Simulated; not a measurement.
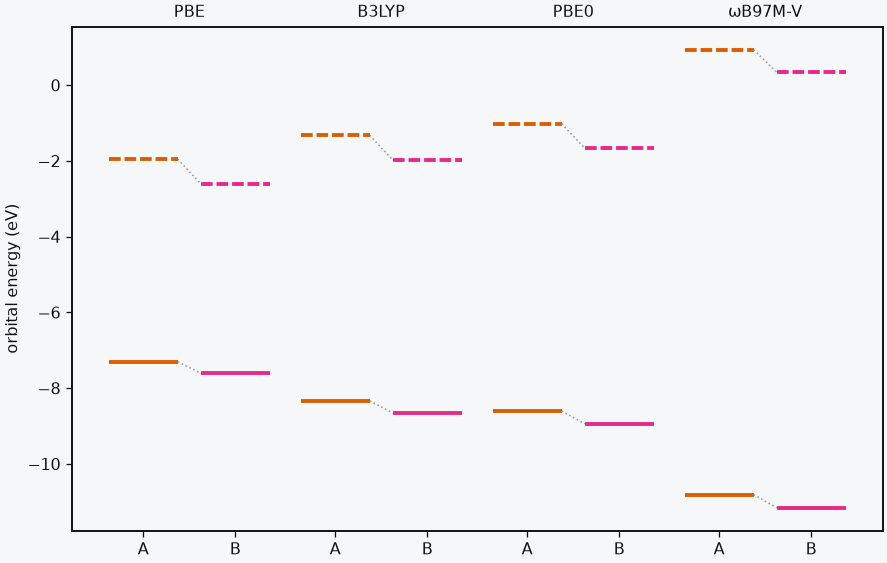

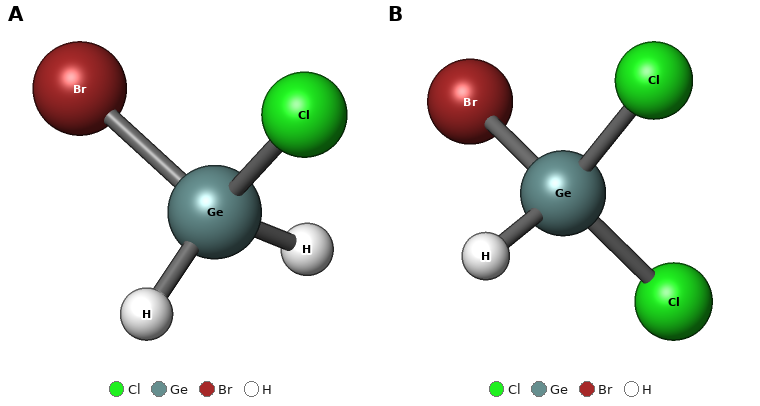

One change: A, GeH₂BrCl (SMILES [Cl][GeH2][Br]), becomes B, GeHBrCl₂ (SMILES [Cl][GeH]([Cl])[Br]). H on Ge is replaced by Cl. HOMO (solid) and LUMO (dashed) computed in def2-TZVPP at PBE0-D4/def2-TZVP geometries, both minima by their frequencies, gas phase. Empty levels above zero depend strongly on the basis.

**What does the change do to HOMO and LUMO?**

PBE: the HOMO falls by 0.30 eV, the LUMO falls by 0.65 eV, and the separation goes from 5.35 to 5.00 eV. B3LYP: the HOMO falls by 0.31 eV, the LUMO falls by 0.65 eV, and the separation goes from 7.01 to 6.67 eV. PBE0: the HOMO falls by 0.34 eV, the LUMO falls by 0.65 eV, and the separation goes from 7.58 to 7.28 eV. ωB97M-V: the HOMO falls by 0.35 eV, the LUMO falls by 0.59 eV, and the separation goes from 11.74 to 11.50 eV.

**Do the functionals agree on the effect?**

They agree on the direction for both levels; the HOMO shift lies between −0.35 and −0.30 eV and the LUMO shift between −0.65 and −0.59 eV, while the separations themselves differ by up to 6.5 eV between functionals.
